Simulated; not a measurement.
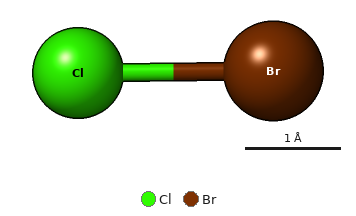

**Figure 1.** The input geometry (ball-and-stick view, seen at a tilt). Bond lengths as drawn: Br–Cl 2.06 Å.

**Single-point calculation, with input and output: BrCl**

System: BrCl.
Method: LC-wPBE/6-31G*, RKS.

**The input**
```yaml
crystal:
  periodic: [false, false, false]
  atoms:
    - {symbol: Cl, position_ang: [1.707470, -2.615440, -1.475570]}
    - {symbol: Br, position_ang: [0.702460, -1.047270, -0.604570]}
basis:
  gaussian:
    orbitals: "6-31G*"
    ghost_atoms: [{symbol: Cl, position_ang: [-1.206790, 1.900320, 1.051490]}, {symbol: Br, position_ang: [-2.304980, 3.436990, 1.979710]}]
hamiltonian:
  xc: {name: LC-wPBE}
magnetization:
  spin_polarized: false
```

Hardware: 1 thread of Intel Xeon @ 2.70GHz, 189 GiB of memory available, shared host.

Run as:
```bash
dft run molecule.yaml --threads 1 --pin off --max-ram 2610MiB --events-out events.jsonl --progress --plain --runs-dir runs
```

**The program's output**
```
Functional definition: LC-wPBE
  name "LC-wPBE"
  parameter omega = 0.4/bohr
  exchange = pbe_x_sr(omega) + exact_x_lr(omega)
  correlation = pbe_c
1028 factors; their error is unknown
222 factors; integrals over basis functions are off by at most 9.0e-5 eV
mean field evaluation 1: about -82545.9830 eV, gradient 1.4e1 eV
mean field evaluation 2: about -82546.3075 eV, gradient 8.5e0 eV
mean field evaluation 4: about -82546.4141 eV, gradient 4.1e-1 eV
mean field evaluation 8: about -82546.4005 eV, gradient 3.0e-2 eV
mean field -82546.40045655 eV, -3033.5242648184 hartree, gradient 8.2e-6 eV, S^2 0.000000; 0 other end points of the search recorded, 0 dependent functions left out
reference -82546.40045655 eV, -3033.5242648185 hartree; 26, 26 occupied and 82, 82 virtual orbitals, 1028 factors
Total energy: -82546.40045655 eV, -3033.5242648185 hartree
```

**Summary**

- outcome: converged
- total energy: −3033.524265 hartree
- basis functions: 108
- SCF solution under orbital rotations: stable
- wall time: 2.4 s
- peak memory: 0.15 GiB
